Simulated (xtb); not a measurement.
# One shape, several levels: CHF2S (SMILES F[C](F)S)

We compute a comparison of 3 runs (GFN-FF, GFN2-xTB, GFN0-xTB) of CHF2S. 

The calculation is run with xtb 6.7.1 later snapshot.

4 further runs of the same task are left out: 3 that didn't finish, 1 set aside as unsound or not needed.

## 1. The system as given

CHF2S: 5 atoms, total charge 0, spin state doublet. SMILES: `F[C](F)S`. The coordinates come from a GFN2-xTB relaxation. This is one conformer, not always the lowest.

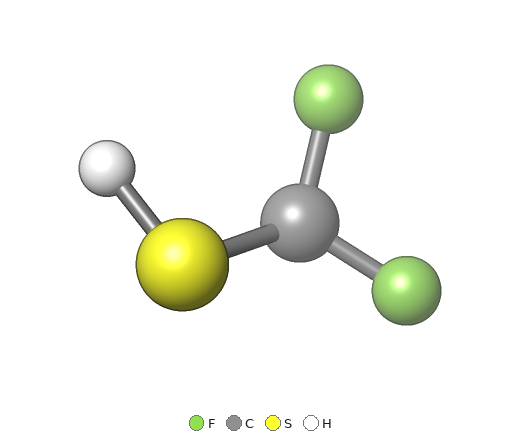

The structure, seen from a chosen angle (fluorine green, carbon grey, sulfur yellow, hydrogen white).

## 2. Energy and forces at GFN-FF (run 1)

Input file .CHRG:

```
0
```

Input file .UHF:

```
1
```

Input file coord:

```
$coord
      2.002977411275      0.159360604090      1.789022619444  f
      0.449565845048     -0.929953123190      0.107563211014  c
     -0.380534149716     -3.120863797558      1.026801587077  f
     -1.845752197706      0.994298297733     -1.284201182512  s
     -0.226275806163      2.897176916186     -1.639167337762  h
$end
```

The run is started by

```
$ xtb coord --grad --gff > out.txt
```

Standard output:

```text
* xtb version 6.7.1
[...]
         ::                     SUMMARY                     ::
         :::::::::::::::::::::::::::::::::::::::::::::::::::::
         :: total energy              -0.553822520141 Eh    ::
         :: gradient norm              0.121571873778 Eh/a0 ::
         ::.................................................::
         :: bond energy               -0.574207420068 Eh    ::
         :: angle energy               0.003783288325 Eh    ::
         :: torsion energy             0.025376565981 Eh    ::
         :: repulsion energy           0.025126176971 Eh    ::
         :: electrostat energy        -0.032441283902 Eh    ::
         :: dispersion energy         -0.001412506379 Eh    ::
         :: HB energy                 -0.000000000022 Eh    ::
         :: XB energy                  0.000000000000 Eh    ::
         :: bonded atm energy         -0.000047341047 Eh    ::
         :: external energy            0.000000000000 Eh    ::
         :: add. restraining           0.000000000000 Eh    ::
         :: total charge               0.000000000000 e     ::
[...]
molecular dipole:
                 x           y           z       tot (Debye)
 q only:       -0.317       0.777      -0.850       3.037
           -------------------------------------------------
          | TOTAL ENERGY               -0.553822520141 Eh   |
          | GRADIENT NORM               0.121571873778 Eh/α |
           -------------------------------------------------
########################################################################
[WARNING] Runtime exception occurred
-1- gfnff_setup: Could not read topology file.
########################################################################
[...]
```

Standard error:

```text
normal termination of xtb
```

Wall time 0.013 s (1 thread of Arm Neoverse V2, shared host).

## 3. Energy and gradient at GFN2-xTB (run 2)

Input file input.inp:

```
$chrg 0
$spin 1
$end
```

coord is that of step 2.

The run is started by

```
$ xtb coord --grad --json -I input.inp > xtb.out 2> xtb.err
```

Standard output:

```text
* xtb version 6.7.1
[...]
          :  # basis functions                  23          :
[...]
          :  # electrons                        25          :
[...]
          :  Hamiltonian                  GFN2-xTB          :
[...]
          :  net charge                          0          :
          :  unpaired electrons                  1          :
[...]
   *** convergence criteria satisfied after 10 iterations ***
[...]
         ::                     SUMMARY                     ::
         :::::::::::::::::::::::::::::::::::::::::::::::::::::
         :: total energy             -15.279302048401 Eh    ::
         :: gradient norm              0.000802568537 Eh/a0 ::
         :: HOMO-LUMO gap              3.401464241312 eV    ::
         ::.................................................::
         :: SCC energy               -15.322292582453 Eh    ::
         :: -> isotropic ES            0.021186019857 Eh    ::
         :: -> anisotropic ES          0.001362086341 Eh    ::
         :: -> anisotropic XC         -0.007448496865 Eh    ::
         :: -> dispersion             -0.002024097919 Eh    ::
         :: repulsion energy           0.042990534052 Eh    ::
         :: add. restraining           0.000000000000 Eh    ::
         :: total charge               0.000000000000 e     ::
         :::::::::::::::::::::::::::::::::::::::::::::::::::::
[...]
        13        1.0000           -0.3639467              -9.9035 (HOMO)
        14                         -0.2389452              -6.5020 (LUMO)
[...]
          | TOTAL ENERGY              -15.279302048401 Eh   |
          | GRADIENT NORM               0.000802568537 Eh/α |
          | HOMO-LUMO GAP               3.401464241312 eV   |
           -------------------------------------------------
[...]
```

Standard error:

```text
normal termination of xtb
```

It took 0.021 s on 1 thread of Arm Neoverse V2, shared host.

## 4. Energy and forces at GFN0-xTB (run 3)

Input file input.xyz:

```xyz
5
start
F      1.05993000     0.08433000     0.94671000
C      0.23790000    -0.49211000     0.05692000
F     -0.20137000    -1.65149000     0.54336000
S     -0.97673000     0.52616000    -0.67957000
H     -0.11974000     1.53312000    -0.86741000
```

The run is started by

```
$ xtb --grad -u 1 --gfn 0 --parallel 1 -- input.xyz > input.out 2> xtb.err
```

Standard output:

```text
* xtb version 6.7.1
[...]
          :  # basis functions                  24          :
[...]
          :  # electrons                        25          :
[...]
 Zeroth order Hamiltonian       ...        0 min,  0.000 sec ( 24.979%)
[...]
         ::                     SUMMARY                     ::
         :::::::::::::::::::::::::::::::::::::::::::::::::::::
         :: total energy             -13.570810787329 Eh    ::
         :: gradient norm              0.014328090990 Eh/a0 ::
         :: HOMO-LUMO gap              3.167843366501 eV    ::
         ::.................................................::
         :: H0 energy                -13.552441832584 Eh    ::
         :: repulsion energy           0.052133452346 Eh    ::
         :: electrostat energy        -0.043849698667 Eh    ::
         :: -> Gsolv                   0.000000000000 Eh    ::
         ::    -> Gsasa                0.000000000000 Eh    ::
         ::    -> Gshift               0.000000000000 Eh    ::
         :: dispersion energy         -0.000882462676 Eh    ::
         :: short-range corr.         -0.025770245748 Eh    ::
         :: add. restraining           0.000000000000 Eh    ::
         :: total charge              -0.000000000000 e     ::
         :::::::::::::::::::::::::::::::::::::::::::::::::::::
[...]
        13        1.0000           -0.3270214              -8.8987 (HOMO)
        14                         -0.2106053              -5.7309 (LUMO)
[...]
          | TOTAL ENERGY              -13.570810787329 Eh   |
          | GRADIENT NORM               0.014328090990 Eh/α |
          | HOMO-LUMO GAP               3.167843366501 eV   |
           -------------------------------------------------
[...]
```

Standard error:

```text
normal termination of xtb
```

It took 0.018 s on 1 thread of Arm Neoverse V2, shared host.

## 5. All runs side by side

```csv
run,level,energy (Eh),dipole moment (D),dispersion energy (kJ/mol),largest force (eV/Å),wall time
1,GFN-FF,-0.553823,3.04,-3.71,5.031,0.013 s
2,GFN2-xTB,-15.279302,2.28,-5.31,0.029,0.021 s
3,GFN0-xTB,-13.570811,1.86,-2.32,0.567,0.018 s
```

## 6. Outcome

| quantity | value |
| --- | --- |
| run 3: total energy | -13.57081 Eh |
| run 3: dipole moment | 1.86 D |
| run 3: HOMO energy (partly filled) | -8.90 eV |
| run 3: LUMO energy | -5.73 eV |
| run 3: dispersion energy | -2.32 kJ/mol |
| run 3: largest force on an atom | 0.567 eV/Å |
| run 3: mean polarisability (D4 model) | 37.5 bohr³ |

What this shows: The dipole moment (its size) runs from 1.86 D (GFN0-xTB) to 3.04 D (GFN-FF). Force-field and semi-empirical energies have zeros of their own, so their totals don't compare. All runs together took 0.052 s, the longest 0.021 s.
